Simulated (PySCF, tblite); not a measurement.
# C₆H₁₁B: geometry, infrared bands and NMR shifts

Wanted: the infrared bands and NMR shifts of C₆H₁₁B (`B[C@@H]1C[C@H]1C1CC1`), by calculation.

Computed with tblite 0.8.0 and PySCF 2.14.0, with density-fitted response routines of our own, on a single molecule in the gas phase. Atoms count from 0, in the outputs and in this text.

## Step 1: Starting geometry

18 atoms, charge 0, multiplicity 1; geometry from: force field or distance geometry start.

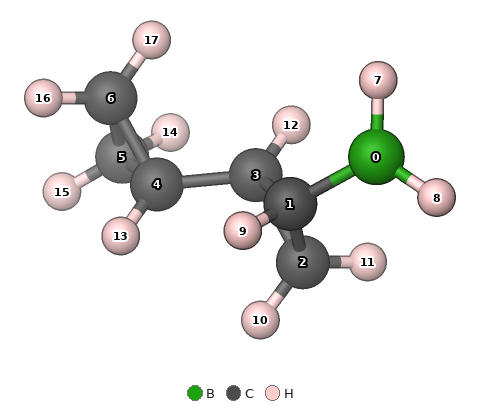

As it starts; boron green, carbon dark grey, hydrogen pink, atoms numbered.

## Step 2: Relaxing the molecule with GFN2-xTB

The job: settings as JSON, then the geometry in Å.

```
{"job": {"kind": "relax", "xc": "GFN2-xTB", "basis": "xTB"}, "charge": 0, "multiplicity": 1}
B      2.577400     1.026200    -0.628900
C      1.504500     0.289100     0.291500
C      1.298600    -1.185400    -0.050200
C      0.226300    -0.140900    -0.406000
C     -1.002500    -0.188000     0.524200
C     -2.285500    -0.638900    -0.170700
C     -2.072800     0.833900     0.158900
H      2.249300     1.980400    -1.250900
H      3.696300     0.659500    -0.654200
H      1.451600     0.496100     1.394900
H      1.053100    -1.835300     0.814300
H      1.834700    -1.570900    -0.938500
H      0.125400     0.081600    -1.472800
H     -0.915300    -0.437700     1.594500
H     -2.201900    -0.864700    -1.249200
H     -3.005500    -1.151800     0.512400
H     -2.672500     1.189900     1.029800
H     -1.870000     1.463300    -0.724000
```

Launch:

```
$ OMP_NUM_THREADS=1 python probes_run.py task.json out
```

The driver reads the jobs from task.json and runs them one after another.

The log of the run:

```text
step      E/eV     max force
  0    -533.40386    2.518
  1    -533.68014    1.258
  2    -533.88084    0.952
  3    -533.92758    0.406
  4    -533.95377    0.364
  5    -533.97520    0.480
  6    -533.99106    0.315
  7    -533.99653    0.143
  8    -533.99959    0.107
  9    -534.00123    0.096
 10    -534.00252    0.090
 11    -534.00414    0.108
 12    -534.00624    0.119
 13    -534.00833    0.109
 14    -534.00996    0.123
 15    -534.01130    0.114
 16    -534.01265    0.085
 17    -534.01389    0.081
 18    -534.01478    0.059
 19    -534.01541    0.069
 20    -534.01597    0.059
 21    -534.01651    0.057
 22    -534.01698    0.058
 23    -534.01739    0.050
 24    -534.01781    0.058
 25    -534.01825    0.054
 26    -534.01868    0.051
 27    -534.01911    0.056
 28    -534.01961    0.079
 29    -534.02020    0.088
 30    -534.02079    0.061
 31    -534.02132    0.069
 32    -534.02186    0.076
 33    -534.02251    0.084
 34    -534.02326    0.096
 35    -534.02396    0.067
 36    -534.02457    0.071
 37    -534.02530    0.076
 38    -534.02655    0.112
 39    -534.02876    0.180
 40    -534.03189    0.216
 41    -534.03543    0.200
 42    -534.03283    0.445
 43    -534.04350    0.268
 44    -534.04613    0.244
 45    -534.05279    0.144
 46    -534.05006    0.753
 47    -534.06501    0.207
 48    -534.07097    0.212
 49    -534.08273    0.612
 50    -534.09470    0.217
 51    -534.10361    0.210
 52    -534.11569    0.463
 53    -534.12597    0.187
 54    -534.13139    0.167
 55    -534.14124    0.330
 56    -534.14871    0.214
 57    -534.15534    0.191
 58    -534.16888    0.292
 59    -534.17805    0.212
 60    -534.18871    0.230
 61    -534.19664    0.342
 62    -534.20165    0.243
 63    -534.20743    0.149
 64    -534.21372    0.167
 65    -534.21854    0.147
 66    -534.22184    0.149
 67    -534.22504    0.144
 68    -534.22810    0.101
 69    -534.22971    0.080
 70    -534.23070    0.081
 71    -534.23200    0.102
 72    -534.23386    0.119
 73    -534.23593    0.104
 74    -534.23744    0.078
 75    -534.23829    0.062
 76    -534.23890    0.052
 77    -534.23941    0.047
 78    -534.23977    0.044
 79    -534.24003    0.034
 80    -534.24028    0.043
 81    -534.24060    0.046
 82    -534.24096    0.049
 83    -534.24128    0.040
 84    -534.24147    0.034
 85    -534.24159    0.025
 86    -534.24167    0.022
 87    -534.24174    0.021
 88    -534.24178    0.013
 89    -534.24182    0.014
 90    -534.24185    0.014
 91    -534.24190    0.015
 92    -534.24195    0.018
 93    -534.24200    0.018
 94    -534.24205    0.016
 95    -534.24210    0.017
 96    -534.24218    0.020
 97    -534.24229    0.027
 98    -534.24246    0.040
 99    -534.24266    0.044
100    -534.24287    0.039
101    -534.24312    0.035
102    -534.24341    0.045
103    -534.24373    0.043
104    -534.24406    0.047
105    -534.24442    0.047
106    -534.24484    0.045
107    -534.24531    0.044
108    -534.24573    0.042
109    -534.24604    0.037
110    -534.24623    0.026
111    -534.24638    0.031
112    -534.24649    0.033
113    -534.24659    0.028
114    -534.24668    0.024
115    -534.24677    0.017
116    -534.24683    0.024
117    -534.24690    0.025
118    -534.24694    0.016
119    -534.24698    0.016
120    -534.24702    0.016
121    -534.24705    0.017
122    -534.24708    0.012
123    -534.24710    0.013
124    -534.24712    0.014
125    -534.24717    0.019
126    -534.24722    0.027
127    -534.24728    0.025
128    -534.24734    0.018
129    -534.24738    0.017
130    -534.24743    0.016
131    -534.24748    0.016
132    -534.24752    0.012
133    -534.24754    0.013
134    -534.24756    0.015
135    -534.24759    0.012
136    -534.24762    0.013
137    -534.24764    0.010
138    -534.24765    0.007
```

Step by step: (not every step is listed)

| step | energy from step 0 (eV) | largest force (eV/Å) |
| --- | --- | --- |
| 0 | 0.0000 | 2.5177 |
| 1 | -0.2763 | 1.2576 |
| 2 | -0.4770 | 0.9524 |
| 3 | -0.5237 | 0.4061 |
| 4 | -0.5499 | 0.3640 |
| 5 | -0.5713 | 0.4799 |
| 6 | -0.5872 | 0.3151 |
| 7 | -0.5927 | 0.1434 |
| 8 | -0.5957 | 0.1066 |
| 20 | -0.6121 | 0.0592 |
| 32 | -0.6180 | 0.0758 |
| 44 | -0.6423 | 0.2442 |
| 56 | -0.7449 | 0.2137 |
| 68 | -0.8242 | 0.1006 |
| 80 | -0.8364 | 0.0435 |
| 92 | -0.8381 | 0.0179 |
| 104 | -0.8402 | 0.0465 |
| 116 | -0.8430 | 0.0241 |
| 128 | -0.8435 | 0.0183 |
| 133 | -0.8437 | 0.0132 |
| 134 | -0.8437 | 0.0149 |
| 135 | -0.8437 | 0.0124 |
| 136 | -0.8438 | 0.0127 |
| 137 | -0.8438 | 0.0102 |
| 138 | -0.8438 | 0.0066 |

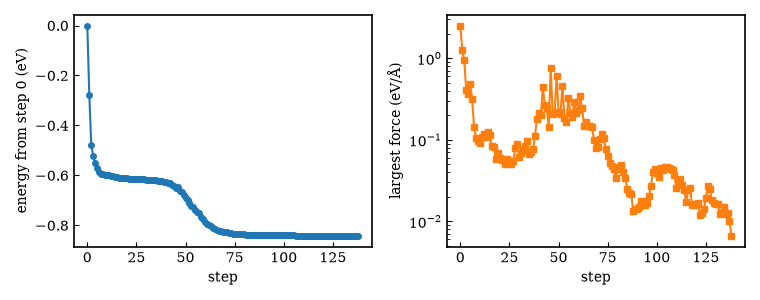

Energy and force, step by step.

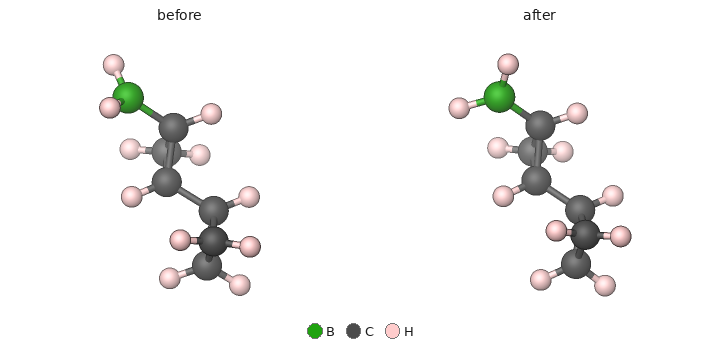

Before and after, at one scale.

Distances of close pairs at the start and the end, largest changes first:

| bond | before (Å) | after (Å) | change (Å) |
| --- | --- | --- | --- |
| B0–C1 | 1.594 | 1.533 | -0.062 |
| C2–C3 | 1.539 | 1.480 | -0.059 |
| C3–C4 | 1.542 | 1.490 | -0.052 |
| C1–H9 | 1.124 | 1.086 | -0.038 |
| C5–H15 | 1.117 | 1.079 | -0.038 |
| C6–H16 | 1.116 | 1.079 | -0.037 |
| C2–H10 | 1.109 | 1.080 | -0.029 |
| C2–H11 | 1.107 | 1.079 | -0.028 |

The end geometry stands in the next job.

## Step 3: Vibrational analysis with GFN2-xTB

The job: settings as JSON, then the geometry in Å.

```
{"job": {"kind": "ir", "xc": "GFN2-xTB", "basis": "xTB"}, "charge": 0, "multiplicity": 1}
B      2.504304     1.076106    -0.579782
C      1.554543     0.197400     0.241573
C      1.301457    -1.257256    -0.133298
C      0.232297    -0.265884    -0.386669
C     -0.998406    -0.237038     0.452419
C     -2.333752    -0.511367    -0.178251
C     -1.993787     0.873896     0.277042
H      2.657227     0.860018    -1.720383
H      3.068296     1.970594    -0.079332
H      1.464134     0.385301     1.306888
H      1.174066    -1.956087     0.680536
H      1.845269    -1.659294    -0.974398
H      0.066419     0.031394    -1.415061
H     -0.850324    -0.605186     1.461134
H     -2.361972    -0.704876    -1.239701
H     -3.060687    -1.076371     0.384914
H     -2.489342     1.264387     1.152629
H     -1.788502     1.620581    -0.475245
```

The log of the run:

```text
mode    cm-1     km/mol
  1      53.0      0.09
  2     131.1      0.26
  3     180.4      0.41
  4     229.0      1.07
  5     315.2      0.25
  6     350.2      0.20
  7     376.5      0.31
  8     462.6      0.33
  9     777.2      6.60
 10     793.3      3.75
 11     810.4     29.36
 12     832.6     84.36
 13     855.2      0.69
 14     879.0     20.01
 15     897.8     34.92
 16     938.0      9.74
 17     979.1      5.90
 18     996.2     33.95
 19    1010.1      8.97
 20    1057.3     10.76
 21    1063.8     11.91
 22    1068.1      0.85
 23    1081.8      3.09
 24    1091.0      2.48
 25    1104.8      2.01
 26    1113.2      1.03
 27    1155.7      0.05
 28    1204.1     18.62
 29    1214.5     73.11
 30    1240.8      0.68
 31    1250.7      2.62
 32    1283.3      9.98
 33    1353.8     48.51
 34    1426.6      4.61
 35    1440.3      0.00
 36    1471.8     10.52
 37    1495.3      1.97
 38    2629.6    135.25
 39    2661.1    158.21
 40    3027.6     33.04
 41    3036.6      8.83
 42    3046.8     49.99
 43    3081.7     30.71
 44    3089.1     15.87
 45    3090.8     36.88
 46    3091.6      6.78
 47    3097.0     36.31
 48    3110.8     83.87
```

The strongest bands and the atoms that carry them (share of the mass-weighted mode):

| cm⁻¹ | km/mol | atoms |
| --- | --- | --- |
| 833 | 84.4 | H7 18 %, H8 18 %, B0 15 % |
| 1214 | 73.1 | H8 22 %, B0 18 %, H7 17 %, H9 10 % |
| 1354 | 48.5 | C1 25 %, C4 16 %, H9 12 % |
| 2630 | 135.2 | H7 66 %, H8 30 % |
| 2661 | 158.2 | H8 63 %, H7 26 %, B0 11 % |
| 3047 | 50.0 | H12 73 %, H13 14 % |
| 3091 | 36.9 | H15 50 %, H16 30 %, H14 11 % |
| 3111 | 83.9 | H14 25 %, H16 23 %, H15 21 %, H17 19 % |

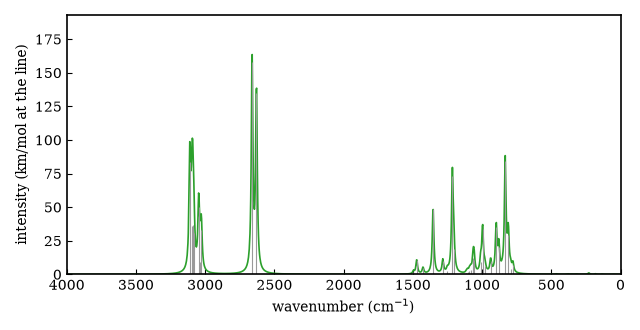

The infrared spectrum from these modes, unscaled. Lines are broadened to a width of 14 cm⁻¹ (Lorentzian).

## Step 4: Shielding tensors: PBE0/pcSseg-1

Settings changed since step 3:

```diff
@@ -1,2 +1,2 @@
-{"job": {"kind": "ir", "xc": "GFN2-xTB", "basis": "xTB"}, "charge": 0, "multiplicity": 1}
+{"job": {"kind": "nmr", "xc": "PBE0", "basis": "pcSseg-1"}, "charge": 0, "multiplicity": 1}
 B      2.504304     1.076106    -0.579782
```

With the program's defaults for keys left out, this is: GIAO PBE0/pcSseg-1 NMR shielding, non-relativistic, gas phase.

The log of the run:

```text
coarse grid: 14424 points
cycle   1  E = -259.5898328056  dE =  9.447e-01  |g| = 3.634e-01  |ddm| = 3.649e+00
cycle   2  E = -259.5912123949  dE = -1.380e-03  |g| = 3.808e-01  |ddm| = 7.028e-01
cycle   3  E = -259.6293281764  dE = -3.812e-02  |g| = 4.058e-02  |ddm| = 3.699e-01
cycle   4  E = -259.6296619397  dE = -3.338e-04  |g| = 1.779e-02  |ddm| = 5.911e-02
cycle   5  E = -259.6297385320  dE = -7.659e-05  |g| = 6.659e-03  |ddm| = 2.285e-02
cycle   6  E = -259.6297487609  dE = -1.023e-05  |g| = 1.269e-03  |ddm| = 6.696e-03
cycle   7  E = -259.6297491625  dE = -4.016e-07  |g| = 2.136e-04  |ddm| = 1.299e-03
final grid: 137552 points
cycle   8  E = -259.6719291047  dE = -5.186e-05  |g| = 8.845e-03  |ddm| = 3.910e-02
cycle   9  E = -259.6719216461  dE =  7.459e-06  |g| = 1.049e-02  |ddm| = 1.799e-02
cycle  10  E = -259.6719502030  dE = -2.856e-05  |g| = 8.907e-04  |ddm| = 9.970e-03
cycle  11  E = -259.6719504061  dE = -2.031e-07  |g| = 2.678e-04  |ddm| = 1.212e-03
cycle  12  E = -259.6719504225  dE = -1.632e-08  |g| = 7.382e-05  |ddm| = 2.776e-04
cycle  13  E = -259.6719504238  dE = -1.356e-09  |g| = 1.083e-05  |ddm| = 7.097e-05
cycle  14  E = -259.6719504239  dE = -2.706e-11  |g| = 3.175e-06  |ddm| = 1.561e-05
converged SCF energy = -259.6719504239

GIAO shielding tensors (ppm)
atom      isotropic    diamagn.    paramagn.     s11        s22        s33       span
  0 B       16.826     192.542    -175.716    -61.767    -12.622    124.868    186.636
  1 C      158.148     254.946     -96.798     92.963    177.593    203.889    110.926
  2 C      163.746     254.081     -90.335    143.734    162.043    185.463     41.729
  3 C      152.408     246.521     -94.113    122.291    145.109    189.824     67.533
  4 C      167.621     244.271     -76.650    139.031    145.429    218.403     79.372
  5 C      178.809     254.494     -75.685    150.440    175.801    210.186     59.745
  6 C      179.921     252.527     -72.606    150.115    176.391    213.257     63.142
  7 H       25.012      30.311      -5.300     16.417     28.022     30.597     14.180
  8 H       24.014      29.706      -5.692     17.309     26.871     27.863     10.554
  9 H       30.422      33.272      -2.850     25.174     28.929     37.163     11.990
 10 H       30.442      32.031      -1.589     25.596     27.925     37.804     12.207
 11 H       30.343      31.674      -1.331     24.553     26.360     40.117     15.563
 12 H       31.089      33.299      -2.210     23.824     30.737     38.706     14.882
 13 H       31.589      32.198      -0.609     24.262     30.387     40.118     15.857
 14 H       31.366      31.687      -0.321     25.864     28.692     39.543     13.678
 15 H       31.069      30.520       0.549     25.354     26.450     41.403     16.049
 16 H       31.172      30.665       0.507     25.549     26.437     41.530     15.981
 17 H       31.601      31.787      -0.186     26.259     28.943     39.602     13.343
```

Wall time 52 s (1 thread of Arm Neoverse N1, shared host); peak memory 0.78 GiB.

Shifts follow as δ = σ(reference) − σ, with reference shieldings (ppm) from runs at the same level and on the same kind of geometry: ¹H TMS 31.72, ¹³C TMS 186.9, ¹¹B BF3·OEt2 100.1. The references are single molecules in the gas phase. Atoms listed in one row are averaged.

| atoms | environment | σ (ppm) | δ (ppm) | δ scaled to CDCl3 |
| --- | --- | --- | --- | --- |
| C3 | three-membered-ring carbon | 152.4 | 34.5 | 31.8 |
| C1 | three-membered-ring carbon | 158.1 | 28.8 | 26.2 |
| C2 | three-membered-ring carbon | 163.7 | 23.2 | 20.7 |
| C4 | three-membered-ring carbon | 167.6 | 19.3 | 16.9 |
| C5 | three-membered-ring carbon | 178.8 | 8.1 | 6.0 |
| C6 | three-membered-ring carbon | 179.9 | 7.0 | 4.9 |
| H7, H8 | hydrogen on a boron bonded to C | 24.51 | 7.20 | – |
| H11 | hydrogen on a three-membered-ring carbon | 30.34 | 1.37 | 1.40 |
| H9 | hydrogen on a three-membered-ring carbon | 30.42 | 1.29 | 1.33 |
| H10 | hydrogen on a three-membered-ring carbon | 30.44 | 1.28 | 1.31 |
| H15 | hydrogen on a three-membered-ring carbon | 31.07 | 0.65 | 0.72 |
| H12 | hydrogen on a three-membered-ring carbon | 31.09 | 0.63 | 0.70 |
| H16 | hydrogen on a three-membered-ring carbon | 31.17 | 0.55 | 0.62 |
| H14 | hydrogen on a three-membered-ring carbon | 31.37 | 0.35 | 0.44 |
| H13 | hydrogen on a three-membered-ring carbon | 31.59 | 0.13 | 0.23 |
| H17 | hydrogen on a three-membered-ring carbon | 31.60 | 0.12 | 0.21 |
| B0 | boron bonded to C, 2 H | 16.8 | 83.2 | – |

The scaled column applies a straight-line fit of computed shieldings to shifts measured in CDCl3 (root-mean-square error 0.16 ppm for H, 1.9 ppm for C).

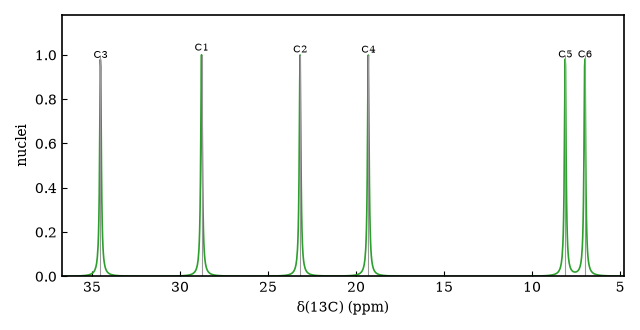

¹³C lines at the computed shifts, without couplings. Lines are broadened to a width of 0.11 ppm (Lorentzian).

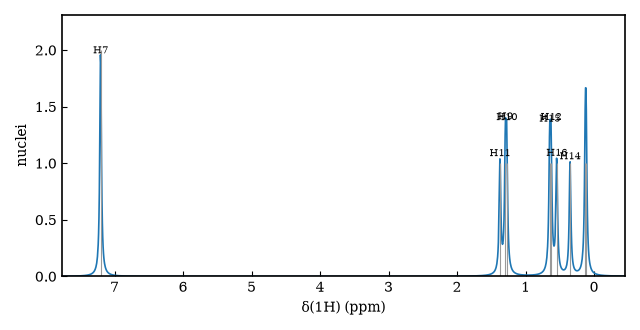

¹H lines at the computed shifts, without couplings. Lines are broadened to a width of 0.03 ppm (Lorentzian).

The run also stored atomic charges by several schemes (e):

| atoms | Mulliken | IAO | Hirshfeld | ESP fit |
| --- | --- | --- | --- | --- |
| B0 | 0.23 | 0.03 | 0.13 | 0.31 |
| C1 | -0.40 | -0.28 | -0.12 | -0.12 |
| C2 | -0.11 | -0.27 | -0.08 | -0.38 |
| C3 | -0.18 | -0.09 | -0.02 | -0.20 |
| C4 | -0.22 | -0.13 | -0.03 | -0.06 |
| C5 | -0.18 | -0.29 | -0.09 | -0.28 |
| C6 | -0.18 | -0.30 | -0.09 | -0.36 |

Mulliken charges:

B0 0.23; C1 -0.40; C2 -0.11; C3 -0.18; C4 -0.22; C5 -0.18; C6 -0.18; H7 -0.04; H8 -0.01; H9 0.13; H10 0.13; H11 0.13; H12 0.11; H13 0.10; H14 0.13; H15 0.13; H16 0.13; H17 0.13

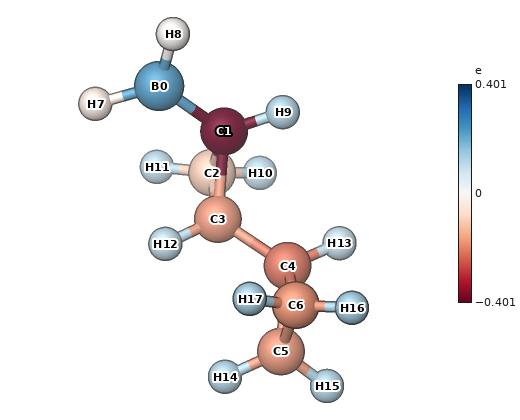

Mulliken charges, as colours on the atoms.

Mayer bond orders: B0–C1 1.05, C1–C2 0.91, C2–C3 0.98, C3–C4 1.00, C4–C5 0.95, C5–C6 0.98, C3–C1 0.85, C6–C4 0.95.

Ring of atoms C1, C2, C3: NICS(0) -42.7, NICS(1) -7.4, NICS(1)zz -21.9 ppm (means of both faces).

The two faces differ (NICS(1)zz -24.5 and -19.3 ppm).

In rings of three or four atoms NICS is ruled by the nearby σ bonds, so it says little on aromaticity.

Ring of atoms C4, C5, C6: NICS(0) -43.6, NICS(1) -8.5, NICS(1)zz -22.0 ppm (means of both faces).

In rings of three or four atoms NICS is ruled by the nearby σ bonds, so it says little on aromaticity.

Orbitals, density, ELF and potential are computed afterwards from the orbital file.

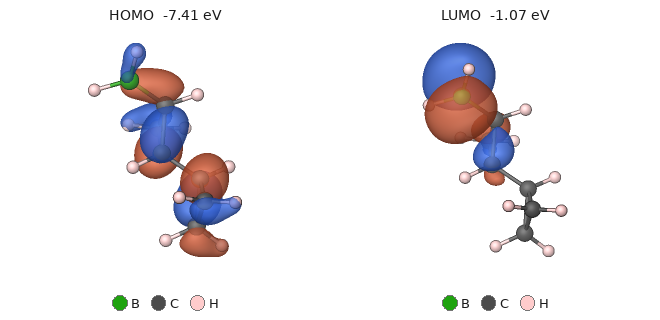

Frontier orbitals at PBE0/pcSseg-1; each surface holds 70 % of the orbital's density, blue and red mark the sign.

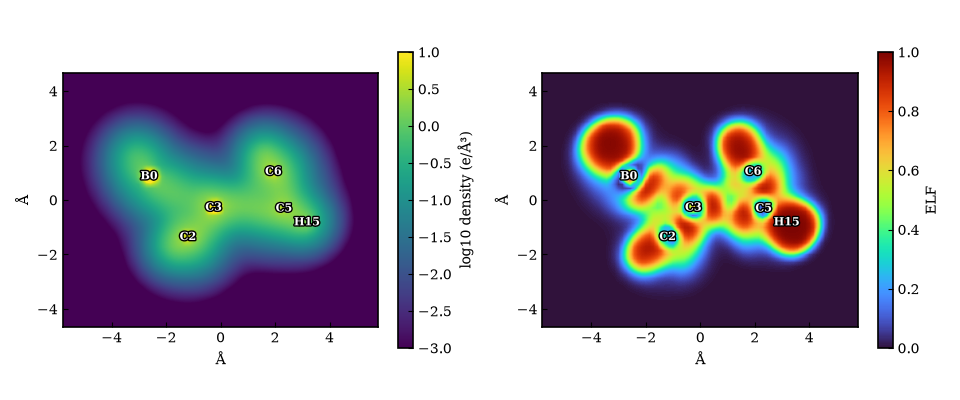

Density (left) and ELF (right) in a plane through or near 6 of the atoms.

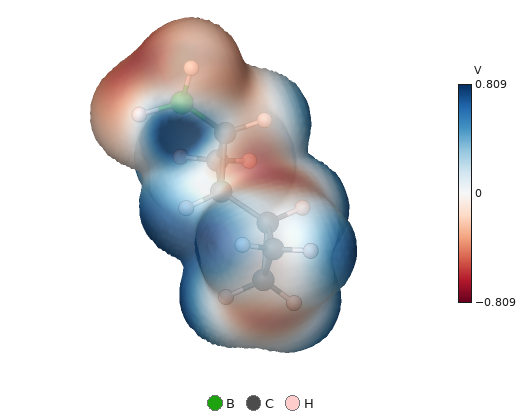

Electrostatic potential on the surface of density 0.002 e/bohr³; red is low, blue high. It runs from -0.48 to 0.81 V.

## Step 5: Results

| quantity | value |
| --- | --- |
| strongest single infrared mode (GFN2-xTB) | 2661 cm⁻¹, 158 km/mol |
| zero-point energy (GFN2-xTB) | 95.7 kcal/mol |
| ¹³C shifts against TMS (PBE0/pcSseg-1) | 34.5, 28.8, 23.2, 19.3, 8.1, 7.0 ppm |
| ¹H shifts against TMS (PBE0/pcSseg-1, means over atoms taken as alike) | 7.20, 1.37, 1.29, 1.28, 0.65, 0.63, 0.55, 0.35, 0.13, 0.12 ppm |
| ¹¹B shifts against BF3·OEt2 (PBE0/pcSseg-1) | 83.2 ppm |
| surface potential, least and greatest | -0.48 V and 0.81 V |

**Reading.** The optimisation took 138 steps and gained 0.844 eV; among the close pairs (by a distance rule), B0–C1 changed most, from 1.594 to 1.533 Å. No mode is imaginary among the 48: a minimum at this level. The strongest single mode, at 2661 cm⁻¹, moves mainly H8. Unscaled tight-binding wavenumbers are off by several per cent, some by more. Its intensities can rank the bands wrongly. At PBE0/pcSseg-1: Shielding is most anisotropic at B0 (span 187 ppm, paramagnetic term -176 ppm). At PBE0/pcSseg-1, counted by nearest atom on the grid, the HOMO lies on C3, C4 about 16 % each; C1, C6 about 11 % each, the LUMO on B0 49 %; H7, H8 about 14 % each.
